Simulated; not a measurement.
# I(V) of Pd(100) / 2 layers LiF / Pd(100), part 2 of 2

Wanted: I(V), the biased transmission and the potential profile of Pd(100) / 2 layers LiF / Pd(100).

unnamed code; plane-wave DFT, PBE+D3(BJ), PAW files; relaxation of a short slab with its lowest layers held; PAW set soft_1 (the session's first sound run).

So far. Step 2 (Relaxing the junction's middle): The largest force component on a free atom ends at 0.026 eV/Å, under the tolerance of 0.03, after 5 steps.

### Step 3. Current against voltage

This step: plane-wave DFT, PBE, PAW files; density and current solved under bias between two reservoirs (Landauer), middle relaxed in a short slab, bulk layers laid on; PAW set soft_1.

System of this step: Pd(100) / 2 layers LiF / Pd(100). The cell holds 29 atoms: 25 Pd, 2 F and 2 Li. Its edges and angles: a = 2.751 Å, b = 2.751 Å, c = 66.015 Å, α = 90.0°, β = 90.0°, γ = 90.0°. It derives from LiF and Pd. Regions: left lead, 13 atoms (13 Pd); barrier, 4 atoms (2 F and 2 Li); right lead, 12 atoms (12 Pd). Vacuum lies along c.

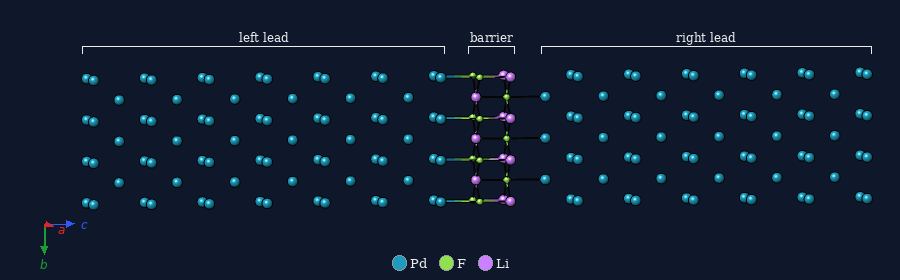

The cell of this step (palladium blue, fluorine green, lithium purple). 1×3×1 cells are drawn. Some periodic images of atoms are drawn too.

Input file input.yaml:

```yaml
crystal:
  lattice:
    - [2.7505039575, 0.0, 0.0]
    - [0.0, 2.7505039575, 0.0]
    - [0.0, 0.0, 66.0145740106]
  atoms:
    - { symbol: Pd, position: [0.0, 0.0, 0.1060371911] }
    - { symbol: Pd, position: [0.5, 0.5, 0.1354988672] }
    - { symbol: Pd, position: [0.0, 0.0, 0.1649605434] }
    - { symbol: Pd, position: [0.5, 0.5, 0.1944222195] }
    - { symbol: Pd, position: [0.0, 0.0, 0.2238838957] }
    - { symbol: Pd, position: [0.5, 0.5, 0.2533455718] }
    - { symbol: Pd, position: [0.0, 0.0, 0.2828072479] }
    - { symbol: Pd, position: [0.5, 0.5, 0.3122689241] }
    - { symbol: Pd, position: [0.0, 0.0, 0.3417306002] }
    - { symbol: Pd, position: [0.5, 0.5, 0.3711922764] }
    - { symbol: Pd, position: [0.0, 0.0, 0.4006539525] }
    - { symbol: Pd, position: [0.5, 0.5, 0.4301235729] }
    - { symbol: Pd, position: [0.0, 0.0, 0.4596622941] }
    - { symbol: F, position: [0.0, 0.0, 0.4993332681] }
    - { symbol: Li, position: [0.5, 0.5, 0.498908875] }
    - { symbol: F, position: [0.5, 0.5, 0.5303595848] }
    - { symbol: Li, position: [0.0, 0.0, 0.5307232614] }
    - { symbol: Pd, position: [0.5, 0.5, 0.5697989858] }
    - { symbol: Pd, position: [0.0, 0.0, 0.5993460475] }
    - { symbol: Pd, position: [0.5, 0.5, 0.6288077236] }
    - { symbol: Pd, position: [0.0, 0.0, 0.6582693998] }
    - { symbol: Pd, position: [0.5, 0.5, 0.6877310759] }
    - { symbol: Pd, position: [0.0, 0.0, 0.7171927521] }
    - { symbol: Pd, position: [0.5, 0.5, 0.7466544282] }
    - { symbol: Pd, position: [0.0, 0.0, 0.7761161043] }
    - { symbol: Pd, position: [0.5, 0.5, 0.8055777805] }
    - { symbol: Pd, position: [0.0, 0.0, 0.8350394566] }
    - { symbol: Pd, position: [0.5, 0.5, 0.8645011328] }
    - { symbol: Pd, position: [0.0, 0.0, 0.8939628089] }
kpoints:
  mp_grid: { grid: [7, 7, 1] }
hamiltonian:
  xc: pbe
  pseudopotentials: { kind: paw, paw: { folder: soft_1 } }
scf:
  occupations: { method: fermi_dirac, width: 0.1 }
  max_iter: 80
output:
  current_voltage:
    leads: [[4, 6], [23, 25]]
    bias: [0.25, 0.5, 1.0]
    kmesh: [20, 20]
    de: 0.036
    electrode_ends: [12, 17]
  write_potential: true
  write_density: true
  volumetric_format: npy
  elf: true
```

Run with:

```bash
> dft run input.yaml --threads 4 --pin off --max-ram 15360MiB --backend cpu --events-out ev --progress --plain --runs-dir out
```

Numbers of over 12 decimals in the logs are rounded to 6 here.

The log of the run:

```text
[...]
Crystal: 29 atoms, lattice volume = 499.418 Å³
Basis set: ecut = 420 eV, 9961 PW (Γ)
Bands: 282, of which v1, the nominal top of the filled ones, is band 235 counted from 1 (234 counted from 0)
Symmetry: 8 space group operations
[...]
k-points: 10 of 49
[...]
SCF iter   1: F=—  HF=-176382.207514 eV  |F-HF|=—  |Δ(HF+E_count)|=         —  Δρ=1.49e-1  dr2=5.00e2  ethr=3.10e-3  ⟨swp⟩=6.0  Hψ=10360  notcnv=0  defer=82
[...]
SCF iter  15: F=-176352.663953 eV  HF=-176352.663953 eV  |F-HF|=2.63e-8  |Δ(HF+E_count)|=   2.04e-9  Δρ=1.49e-6  dr2=2.84e-8  ethr=2.13e-11  ⟨swp⟩=13.0  Hψ=11096  notcnv=0
SCF 1 converged in 15 iterations: F = -176352.663953 eV  dr2 = 2.84e-8
[...]
bias +0 V, iteration  1: dr2 3.75e-1 eV, mean Fermi level 13.8663 eV
bias +0 V, iteration  2: dr2 1.61e-2 eV, mean Fermi level 13.8636 eV
bias +0 V, iteration  3: dr2 8.47e-3 eV, mean Fermi level 13.8668 eV
bias +0 V, iteration  4: dr2 1.26e-3 eV, mean Fermi level 13.8653 eV
bias +0 V, iteration  5: dr2 2.92e-4 eV, mean Fermi level 13.8662 eV
bias +0 V, iteration  6: dr2 2.22e-5 eV, mean Fermi level 13.8661 eV
bias +0 V, iteration  7: dr2 5.55e-6 eV, mean Fermi level 13.8661 eV
bias +0 V, iteration  8: dr2 1.94e-6 eV, mean Fermi level 13.8660 eV
bias +0 V, iteration  9: dr2 2.32e-7 eV, mean Fermi level 13.8660 eV
bias +0 V, iteration 10: dr2 3.23e-8 eV, mean Fermi level 13.8660 eV
bias +0.25 V, iteration  1: dr2 8.72e2 eV, mean Fermi level 13.8783 eV
bias +0.25 V, iteration  2: dr2 1.27e2 eV, mean Fermi level 13.8632 eV
bias +0.25 V, iteration  3: dr2 1.56e-1 eV, mean Fermi level 13.8626 eV
bias +0.25 V, iteration  4: dr2 2.15e-2 eV, mean Fermi level 13.8624 eV
bias +0.25 V, iteration  5: dr2 1.65e-3 eV, mean Fermi level 13.8623 eV
bias +0.25 V, iteration  6: dr2 1.35e-4 eV, mean Fermi level 13.8623 eV
bias +0.25 V, iteration  7: dr2 8.18e-6 eV, mean Fermi level 13.8624 eV
bias +0.25 V, iteration  8: dr2 2.70e-6 eV, mean Fermi level 13.8624 eV
bias +0.25 V, iteration  9: dr2 9.24e-7 eV, mean Fermi level 13.8624 eV
bias +0.25 V, iteration 10: dr2 1.73e-7 eV, mean Fermi level 13.8624 eV
bias +0.25 V, iteration 11: dr2 3.39e-8 eV, mean Fermi level 13.8624 eV
bias +0.5 V, iteration  1: dr2 1.04e-4 eV, mean Fermi level 13.8583 eV
bias +0.5 V, iteration  2: dr2 4.47e-4 eV, mean Fermi level 13.8592 eV
bias +0.5 V, iteration  3: dr2 1.41e-6 eV, mean Fermi level 13.8587 eV
bias +0.5 V, iteration  4: dr2 3.98e-6 eV, mean Fermi level 13.8588 eV
bias +0.5 V, iteration  5: dr2 2.09e-6 eV, mean Fermi level 13.8587 eV
bias +0.5 V, iteration  6: dr2 1.70e-7 eV, mean Fermi level 13.8587 eV
bias +0.5 V, iteration  7: dr2 2.77e-7 eV, mean Fermi level 13.8587 eV
bias +0.5 V, iteration  8: dr2 9.85e-8 eV, mean Fermi level 13.8587 eV
bias +1 V, iteration  1: dr2 4.92e-4 eV, mean Fermi level 13.8505 eV
bias +1 V, iteration  2: dr2 6.99e-3 eV, mean Fermi level 13.8521 eV
bias +1 V, iteration  3: dr2 9.60e-5 eV, mean Fermi level 13.8512 eV
bias +1 V, iteration  4: dr2 9.35e-5 eV, mean Fermi level 13.8514 eV
bias +1 V, iteration  5: dr2 1.53e-4 eV, mean Fermi level 13.8512 eV
bias +1 V, iteration  6: dr2 1.03e-5 eV, mean Fermi level 13.8511 eV
bias +1 V, iteration  7: dr2 4.43e-6 eV, mean Fermi level 13.8510 eV
bias +1 V, iteration  8: dr2 1.49e-6 eV, mean Fermi level 13.8511 eV
bias +1 V, iteration  9: dr2 3.82e-6 eV, mean Fermi level 13.8512 eV
bias +1 V, iteration 10: dr2 7.03e-7 eV, mean Fermi level 13.8511 eV
bias +1 V, iteration 11: dr2 1.24e-7 eV, mean Fermi level 13.8510 eV
bias +1 V, iteration 12: dr2 6.61e-8 eV, mean Fermi level 13.8510 eV
transmission: 271 of 2706 steps passed
transmission: 545 of 2706 steps passed
[...]
transmission: 2772 of 2772 steps passed
[...]
SCF converged after 15 iterations
Free energy (F): -176352.663953 eV
[...]
Internal energy: -176351.062167 eV  (E = F + TS)
E sigma→0 (E₀):  -176351.863060 eV
Entropy (-TS):   -1.601786 eV (-55.234 meV/atom)
Fermi energy:    13.861182 eV
[...]
--- Band table (eV; the first three rows and the last of 10) ---
  k-point 0: bands = [... 231 lower, 13.5145, 13.6073, 13.6310, 13.7115, 13.7169, 13.7169, 13.7202, 13.7639, ... 43 higher]
  k-point 1: bands = [... 231 lower, 13.3134, 13.3984, 13.4473, 13.4797, 13.5189, 13.5768, 13.5832, 13.6143, ... 43 higher]
  k-point 2: bands = [... 231 lower, 13.4396, 13.5256, 13.5906, 13.6204, 13.6390, 13.7044, 13.7212, 13.7234, ... 43 higher]
  k-point 9: bands = [... 231 lower, 14.1702, 14.1705, 14.2097, 14.2118, 16.2956, 16.3276, 16.8400, 16.9340, ... 43 higher]
--- Current–voltage curve ---
  leads      : [4, 6] from 7.00 to 30.34 and [23, 25] from 37.62 to 59.01 Å, reservoirs outside 21.86 and 45.40
  electrodes : end at 30.34 and 37.62 Å
  density    : 320 bands, filled at a thermal energy of 1.000e-1 eV; current at 300 K
  bias (V)   current (A)   every other point   every other energy   edges, levels   drop (V)   electrons moved   misfit (meV)   iterations
        +0      0.0000e0            0.0000e0             0.0000e0        0.0000e0     +0.000            0.00e0           78.0   10
     +0.25     5.5009e-8           5.6974e-8            5.5198e-8       5.8655e-9     +0.250           2.14e-3           77.9   11
      +0.5     1.1182e-7           1.0834e-7            1.1203e-7       4.1266e-9     +0.499           4.30e-3           77.7   8
        +1     2.2669e-7           2.3643e-7            2.2679e-7       5.5823e-9     +0.998           8.64e-3           77.4   12
  At 0 V the conductance is 2.2673e-7 S, 2.9970e12 S/m².
```

The job ended after 26 min (4 threads of Arm Neoverse V1, shared host; peak memory 4.1 GiB; 81 min of CPU time).

Numbers from this step:

```
free energy                               : -176352.6640 eV
energy at zero smearing                   : -176351.8631 eV
Fermi energy                              : 13.86 eV
conductance at 0 V                        : 3.00e12 S/m²
conductance at 0 V per cell               : 0.002926 G₀
current at 0.25 V                         : 5.50e-8 A
voltage drop at 0.25 V                    : 0.2497 V
current at 0.5 V                          : 1.12e-7 A
voltage drop at 0.5 V                     : 0.4993 V
current at 1 V                            : 2.27e-7 A
voltage drop at 1 V                       : 0.9985 V
cell area                                 : 7.565 Å²
I/V at the lowest positive bias, per cell : 0.002840 G₀
```

Cell area 7.565 Å². Table of current through one cell, I by bias:

```
bias (V)  current through one cell, I (nA)
   0.000                                 0
   0.250                              55.0
   0.500                               112
   1.000                               227
```

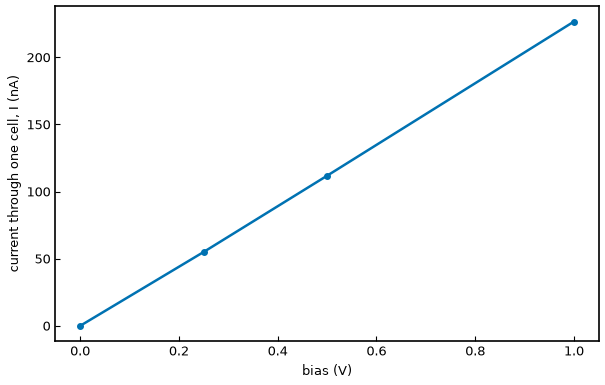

Current through one cell, I, plotted against bias.

Curves for up to five of the biases; the window between the two Fermi levels is ±V/2. Transmission per spin, zone mean against energy, zero at the mean Fermi level; read off at these points:

| energy (eV) | 0 V | 0.25 V | 0.5 V | 1 V |
| --- | --- | --- | --- | --- |
| -0.72 | - | - | - | 0.00737 |
| -0.60 | - | - | - | 0.00561 |
| -0.40 | - | - | 0.00424 | 0.00313 |
| -0.36 | - | 0.00487 | 0.00411 | 0.00297 |
| -0.25 | 0.00444 | 0.00448 | 0.00310 | 0.00276 |
| -0.20 | 0.00394 | 0.00365 | 0.00286 | 0.00279 |
| -0.11 | 0.00312 | 0.00306 | 0.00391 | 0.00248 |
| -0.07 | 0.00327 | 0.00283 | 0.00304 | 0.00261 |
| 0.00 | 0.00282 | 0.00317 | 0.00301 | 0.00288 |
| 0.20 | 0.00262 | 0.00259 | 0.00250 | 0.00314 |
| 0.40 | - | - | 0.00236 | 0.00263 |
| 0.60 | - | - | - | 0.00224 |

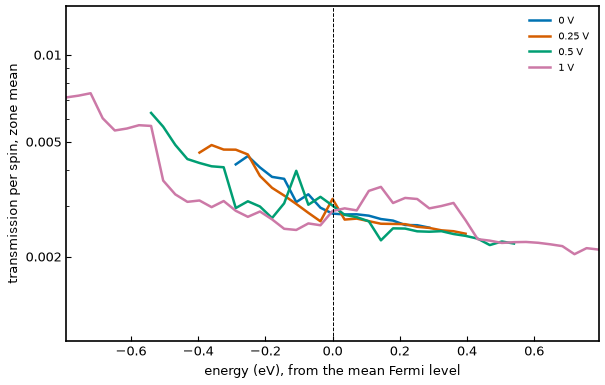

Transmission per spin, zone mean against energy.

Open channels of the leads at 0 V, zone mean against energy, zero at the Fermi level:

```csv
energy (eV),channels left,channels right
-0.288,2.31,2.31
-0.252,2.32,2.32
-0.216,2.42,2.39
-0.180,2.49,2.54
-0.144,2.4,2.44
-0.108,2.11,2.22
-0.072,1.86,1.96
-0.036,1.59,1.63
0.000,1.40,1.41
0.036,1.23,1.22
0.072,1.13,1.13
0.108,1.08,1.08
0.144,0.922,0.932
0.180,0.902,0.902
0.216,0.912,0.912
0.252,0.723,0.723
0.288,0.623,0.623
```

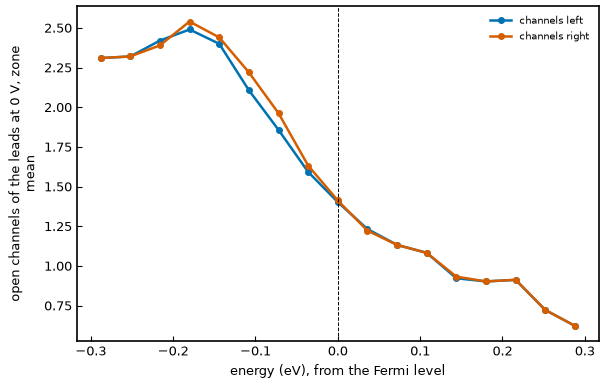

Open channels of the leads at 0 V, zone mean against energy.

The Hartree potential energy less that at 0 V, planar mean by z:

```
z (Å)  0.25 V (eV)  0.5 V (eV)  1 V (eV)
    5        0.109       0.217     0.435
   10        0.121       0.243     0.485
   15        0.121       0.243     0.485
   20        0.121       0.242     0.483
   25        0.121       0.243     0.485
   30        0.121       0.242     0.484
   35      -0.0537      -0.108    -0.216
   40       -0.129      -0.258    -0.516
   45       -0.129      -0.257    -0.514
   50       -0.128      -0.257    -0.514
   55       -0.129      -0.257    -0.515
   60       -0.128      -0.257    -0.513
   65      -0.0269     -0.0535    -0.105
```

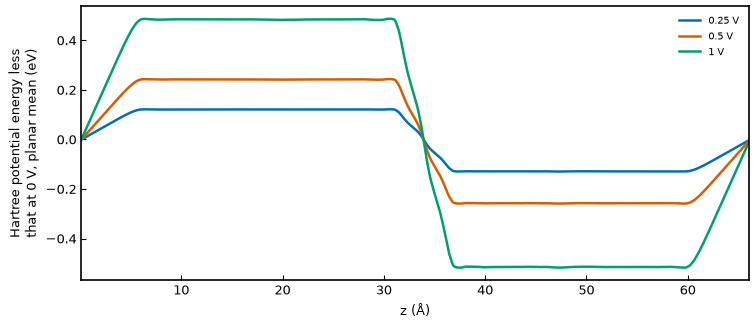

Hartree potential energy less that at 0 V, planar mean against z.

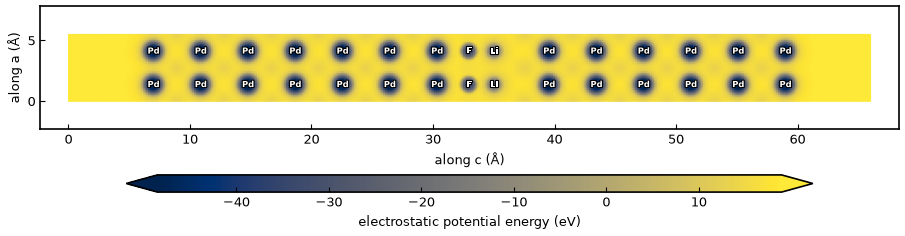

Electrostatic potential energy in the ca plane at fractional y = 0.000, with atoms of Pd and F and Li within 0.2 Å of it. With pseudopotentials it is smooth inside the atoms' cores, unlike the true potential. The map starts off the cell's origin, so that atoms lie inside it.

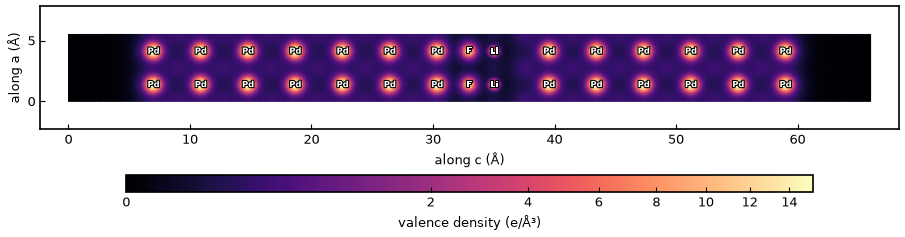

Valence density in the ca plane at fractional y = 0.000, with atoms of Pd and F and Li within 0.2 Å of it. It is the smooth field of the valence electrons, not physical close to the nuclei. The map starts off the cell's origin, so that atoms lie inside it. The colour scale is stretched toward low values.

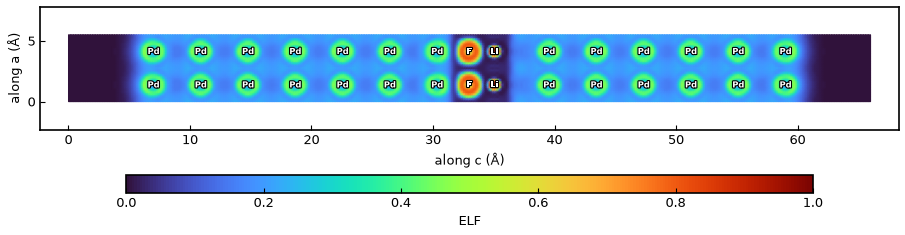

ELF in the ca plane at fractional y = 0.000, with atoms of Pd and F and Li within 0.2 Å of it. It is the smooth field of the valence electrons, not physical close to the nuclei. The map starts off the cell's origin, so that atoms lie inside it.

The biased cycles converged, and the potential of a lead differs from one period to the next by at most 78 meV, more than the few hundredths of an eV wanted.

By hand: at 1 V the transmission averages 0.00290 per spin between −V/2 and V/2, so I ≈ G0 T V = 7.748×10⁻⁵ S × 0.00290 × 1 V = 2.2e-7 A, against 2.3e-7 A from the program's sum.

### Step 4. Slope of the curve

This step: plane-wave DFT, PBE, PAW files; density and current solved under bias between two reservoirs (Landauer), differences of the sweep; PAW set soft_1.

The dI/dV by differences by bias:

| bias (V) | dI/dV by differences (G0 a cell) |
| --- | --- |
| 0.125 | 0.00284 |
| 0.375 | 0.00293 |
| 0.750 | 0.00297 |

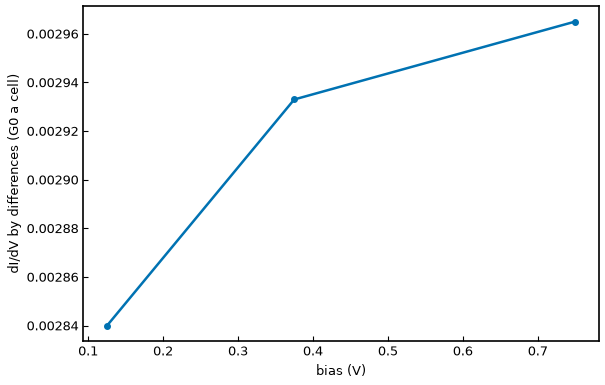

dI/dV by differences against bias.

### Step 5. Outcome

```yaml
conductance_at_0_v: 3.0e12 S/m²
current_density_at_0p25_v: 7.27e11 A/m²
current_density_at_0p5_v: 1.48e12 A/m²
current_density_at_1_v: 3.00e12 A/m²
voltage_drop_at_1_v: 0.998 V
```

In words: The junction passes 3.0e12 A/m² at 1 V and has a conductance of 3.0e12 S/m² at 0 V. With 0.0029 G0 per surface cell the junction is in the tunnelling regime. 99.8 % of the bias falls between the cuts in the two leads at 1 V, the rest at the reservoirs. I/V changes by a factor of 1.0 from 0.25 to 1 V: the curve is close to ohmic. The leads' potential fails to repeat by up to 78 meV, more than the few hundredths of an eV wanted. On every other k-point the current differs by up to 4.3 % (at 1 V), a sign, though no proof, that the mesh serves. A semilocal functional makes the barrier's gap too small, which is expected to leave the current too high. The LiF is strained by -3.4 % in plane.

[Logs are printed without paths, hosts, clocks, repeated set-up lines and the standing remarks that a program may print on its own settings, such as how far it seeks lower states.]

[Hosts, paths, dates, database ids (printed as entryN), source tags and the programs' standing remarks are cut or masked in the printed files.]
